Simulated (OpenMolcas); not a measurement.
# KLi (Lithium Potassium): a chain of runs

Wanted: the energy (HF/ANO-RCC-MB), then the excited states (CASSCF(8,8)/ANO-RCC-VDZP), then the excited states (CASPT2(8,8)/ANO-RCC-VDZP) of KLi (Lithium Potassium). 

The results are computed with OpenMolcas 26.06.

## 1. Starting point

KLi: 2 atoms, total charge 0, spin state singlet. SMILES: `[Li][K]`. The bond length is the measured one.

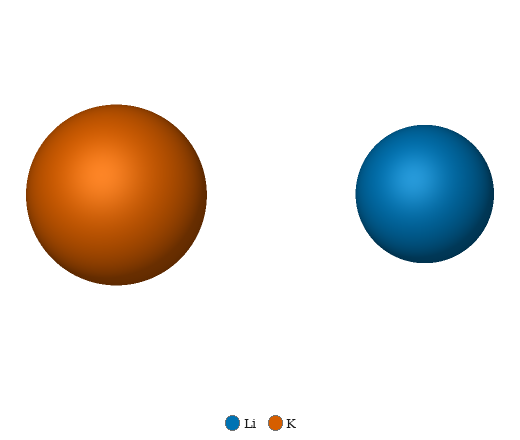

Viewed from a chosen angle; lithium blue, potassium orange.

## 2. A single-point energy at HF/ANO-RCC-MB (DKH2) (run 1)

Contents of step1.input:

```
>>> EXPORT MOLCAS_PRINT=2
&GATEWAY
COORD
2
bohr
Li     0.00000000     0.00000000     0.00000000
K      0.00000000     0.00000000     6.17940443
BASIS=ANO-RCC-MB
GROUP=NoSym
&SEWARD
&SCF
PRORBITALS=0
```

Command:

```
$ export MOLCAS_MEM=1860
$ pymolcas step1.input > step1.log
```

Output:

```text
--- Start Module: gateway ---
[...]
--- Stop Module: gateway /rc=_RC_ALL_IS_WELL_ ---
--- Start Module: seward ---
[...]
      Basis functions           18
--- Stop Module: seward /rc=_RC_ALL_IS_WELL_ ---
--- Start Module: scf ---
[...]
       Convergence after   7 Iterations
[...]
::    Total SCF energy                               -608.8882046999
[...]
      Total spin, S                                     0.0000000000
[...]
      Total electronic charge=   22.000000
      Total            charge=   -0.000000
[...]
      Dipole Moment (debye):
      Origin of the operator (angstrom)=    0.0000    0.0000    2.7710
                   X= -1.7001E-11               Y=  1.9334E-12               Z=  3.7012E+00           Total=  3.7012E+00
      Quadrupole Moment (debye*angstrom):
[...]
--- Stop Module: scf /rc=_RC_ALL_IS_WELL_ ---
[...]
```

Run time: 1.9 s. Hardware: 1 thread of Arm Neoverse V1, shared host; peak memory 0.38 GiB.

## 3. The excited states at CASSCF(8,8)/ANO-RCC-VDZP (DKH2, RICD fitting, 3 states averaged) (run 2)

Contents of step2.input:

```
&gateway
coord
2
bohr
Li     0.00000000     0.00000000     0.00000000
K      0.00000000     0.00000000     6.17940443
basis=ANO-RCC-MB
group=NoSym
&seward
&rasscf
fileorb=$CurrDir/step1.ScfOrb
spin=1
nactel=8 0 0
inactive=7
ras2=8
ciroot=3 3 1
orblisting=Nothing
>>> COPY $Project.RunFile RUNFIL1
>>> COPY $Project.RasOrb INPORB
&gateway
coord
2
bohr
Li     0.00000000     0.00000000     0.00000000
K      0.00000000     0.00000000     6.17940443
basis=ANO-RCC-VDZP
group=NoSym
ricd
&seward
>>> COPY $Project.RunFile RUNFIL2
&expbas
&rasscf
fileorb=$Project.ExpOrb
spin=1
nactel=8 0 0
inactive=7
ras2=8
ciroot=3 3 1
orblisting=Nothing
orbappear=Compact
```

Command:

```
$ export MOLCAS_MEM=1860
$ pymolcas step2.input > step2.log
```

Output:

```text
--- Start Module: gateway ---
[...]
      Basis functions           18
[...]
      Number of active orbitals                  8
[...]
      Spin quantum number                      0.0
[...]
      Active orbitals                            8
[...]
      Number of CSFs                          1764
[...]
      Number of root(s) required                 3
[...]
      Convergence after 16 iterations
[...]
      Natural orbitals and occupation numbers for root  1
      sym 1:   1.999908   1.999982   1.999982   1.828178   0.046069   0.058327   0.058327   0.009229
      Natural orbitals and occupation numbers for root  2
      sym 1:   1.999932   1.999976   1.999976   0.654814   1.261617   0.032647   0.032647   0.018391
      Natural orbitals and occupation numbers for root  3
      sym 1:   1.999892   1.999986   1.999986   1.259435   0.211919   0.021121   0.021121   0.486539
      ************************************************************************************************************************
      *                                                    Final results                                                     *
[...]
::    RASSCF root number  1 Total energy:   -608.90705366
::    RASSCF root number  2 Total energy:   -608.84720281
::    RASSCF root number  3 Total energy:   -608.81103194
[...]
      Basis functions           36
[...]
      Convergence after 17 iterations
[...]
::    RASSCF root number  1 Total energy:   -608.90967320
::    RASSCF root number  2 Total energy:   -608.84619435
::    RASSCF root number  3 Total energy:   -608.81751401
[...]
      Dipole Moment (debye):
      Origin of the operator (angstrom)=    0.0000    0.0000    2.7710
                   X= -1.5318E-06               Y=  5.5647E-08               Z=  4.4391E+00           Total=  4.4391E+00
      Quadrupole Moment (debye*angstrom):
[...]
```

Run time: 9.3 s. Hardware: 1 thread of Arm Neoverse V1, shared host; peak memory 0.38 GiB.

The roots found:

```csv
excited state,energy (eV)
1,1.727
2,2.508
```

## 4. The vertical excitations at CASPT2(8,8)/ANO-RCC-VDZP (DKH2, RICD fitting, ipea shift 0.25 Eh, pt2 variant MS, 3 states averaged) (run 3)

Contents of step3.input:

```
* KLi CASPT2
&GATEWAY
Coord
2
bohr
Li     0.00000000     0.00000000     0.00000000
K      0.00000000     0.00000000     6.17940443
Basis
ANO-RCC-VDZP
Group
NoSym
RICD
&SEWARD
&RASSCF
FileOrb
$CurrDir/step2.RasOrb
Spin
1
Nactel
8 0 0
Inactive
7
Ras2
8
CIRoot
3 3 1
OrbListing
Nothing
OrbAppear
Compact
&CASPT2
Multistate
all
Imaginary
0.2
&RASSI
NrOfJobIphs
1 all
IphNames
JOBMIX
EJob
```

Command:

```
$ export MOLCAS_MEM=1860
$ pymolcas step3.input > step3.log
```

Output:

```text
[...]
      Basis functions           36
[...]
      Number of active orbitals                  8
[...]
      Spin quantum number                      0.0
[...]
      Active orbitals                            8
[...]
      Number of CSFs                          1764
[...]
      Number of root(s) required                 3
[...]
      Convergence after  6 iterations
[...]
      Natural orbitals and occupation numbers for root  1
      sym 1:   1.999911   1.999964   1.999964   1.815463   0.044455   0.067701   0.067701   0.004840
      Natural orbitals and occupation numbers for root  2
      sym 1:   1.999931   1.999953   1.999953   0.608672   1.326146   0.021335   0.021335   0.022676
      Natural orbitals and occupation numbers for root  3
      sym 1:   1.999859   1.999968   1.999968   1.291360   0.129370   0.044992   0.044992   0.489491
      ************************************************************************************************************************
      *                                                    Final results                                                     *
[...]
::    RASSCF root number  1 Total energy:   -608.90967176
::    RASSCF root number  2 Total energy:   -608.84619878
[...]
      Total electronic charge=   22.000000
      Total            charge=   -0.000000
[...]
      Dipole Moment (debye):
      Origin of the operator (angstrom)=    0.0000    0.0000    2.7710
                   X= -3.3992E-06               Y=  1.0615E-07               Z=  4.4404E+00           Total=  4.4404E+00
      Quadrupole Moment (debye*angstrom):
[...]
::    MS-CASPT2 Root  3     Total energy:   -608.96530694
[...]
::    RASSI State    1     Total energy:    -609.05577751015267
::    RASSI State    2     Total energy:    -608.99498010902607
::    RASSI State    3     Total energy:    -608.96530693789077
[...]
```

It took 6.9 s on 1 thread of Arm Neoverse V1, shared host; peak memory 0.11 GiB.

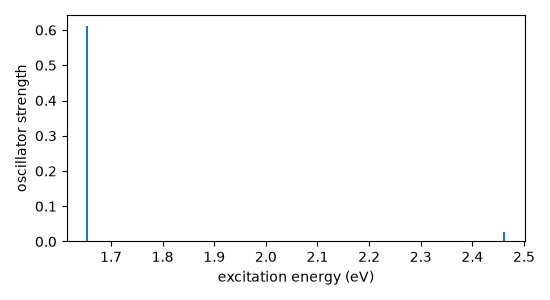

Vertical excitations as sticks.

The roots found:

| excited state | energy (eV) | strength |
| --- | --- | --- |
| 1 | 1.654 | 0.6120 |
| 2 | 2.462 | 0.0270 |

## 5. What came out

| quantity | value |
| --- | --- |
| run 1, HF/ANO-RCC-MB: total energy | -608.88820 Eh |
| run 1, HF/ANO-RCC-MB: dipole moment | 3.70 D |
| run 1, HF/ANO-RCC-MB: HOMO energy | -4.14 eV |
| run 1, HF/ANO-RCC-MB: LUMO energy | 0.24 eV |
| run 1, HF/ANO-RCC-MB: HOMO–LUMO gap | 4.38 eV |
| run 2, CASSCF(8,8)/ANO-RCC-VDZP: energy of the lowest of 3 roots | -608.90967 Eh |
| run 2, CASSCF(8,8)/ANO-RCC-VDZP: dipole moment (CASSCF density) | 4.99 D |
| run 2, CASSCF(8,8)/ANO-RCC-VDZP: lowest excitation energy within this active space | 1.73 eV |
| run 3, CASPT2(8,8)/ANO-RCC-VDZP: energy of the lowest of 3 roots | -609.05578 Eh |
| run 3, CASPT2(8,8)/ANO-RCC-VDZP: dipole moment (CASSCF density) | 4.99 D |
| run 3, CASPT2(8,8)/ANO-RCC-VDZP: lowest excitation energy within this active space | 1.65 eV |

**Reading.** The orbitals (run 2, CASSCF(8,8)/ANO-RCC-VDZP) are averaged over several states, so each root lies above its own optimum (it can stand above Hartree-Fock), and forces and dipoles share that bias. The orbitals (run 3, CASPT2(8,8)/ANO-RCC-VDZP) are averaged over several states, so each root lies above its own optimum (it can stand above Hartree-Fock), and forces and dipoles share that bias. The brightest of the 2 transitions from the ground state lies at 1.65 eV (749 nm, f = 0.612).
